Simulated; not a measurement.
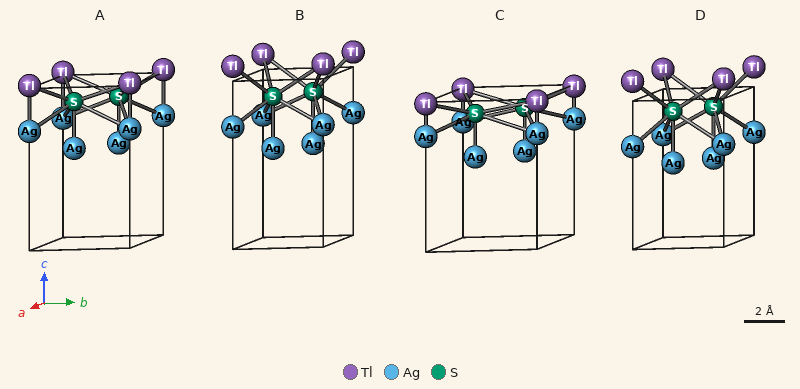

4 geometries from one relaxation of a crystal of TlAg₃S₂ (a generated structure, set up in P6mm) (coarse preliminary run), in shuffled order. The picture is a ball-and-stick view of the cell of the calculation, seen slightly off an axis.

The calculation used DFT PBE, scalar-relativistic, plane waves, PAW. Settings: plane-wave cutoff 420 eV; k-point mesh 3 × 3 × 2; occupations gaussian; smearing width 0.1 eV; no spin polarisation; cell and atoms relaxed; force threshold 0.04 eV/Å; at most 70 steps.

Put them in the order of the run, from the start to the converged end.

Answer. C, A, B, D. They are steps 0, 3, 7, 12, at +3362 meV per atom, +315 meV per atom, +17.3 meV per atom relative to the last. The energy falls by 3362 meV per atom in 11 accepted moves (12 points after the start). The largest force component goes from 77 to 0.032 eV/Å. Pressure: 29.73 GPa at the start and 0.04 GPa at the end. At 1 point the geometry stayed and the basis and grid were re-selected for the new cell (energy shift of 1.2 meV per atom at most each time). The Tl atom moves most relative to the cell: 1.10 Å along +c. By element the largest moves are Tl 1.10 Å, Ag 0.60 Å, S 0.09 Å. The volume changes by −33.6 %, with a = b 5.782 → 4.736 Å (−18.1 %), c 7.737 → 7.659 Å (−1.0 %). Among the contacts that change: Ag–Tl 1.683 → 3.368 Å, S–S 3.339 → 2.734 Å, Ag–Ag 3.339 → 2.734 Å, Ag–S 2.244 → 2.658 Å. The space group stays P6mm (No. 183). The run took 2.9 min on 1 thread of Intel(R) Xeon(R) Processor @ 2.50GHz (Skylake/Cascade Lake), on a shared host, peak memory 0.47 GiB.

Limits of the set-up: the k-point mesh is coarse for a cell with partly filled bands; layers or molecules are held without a dispersion correction, so their spacing is unreliable.
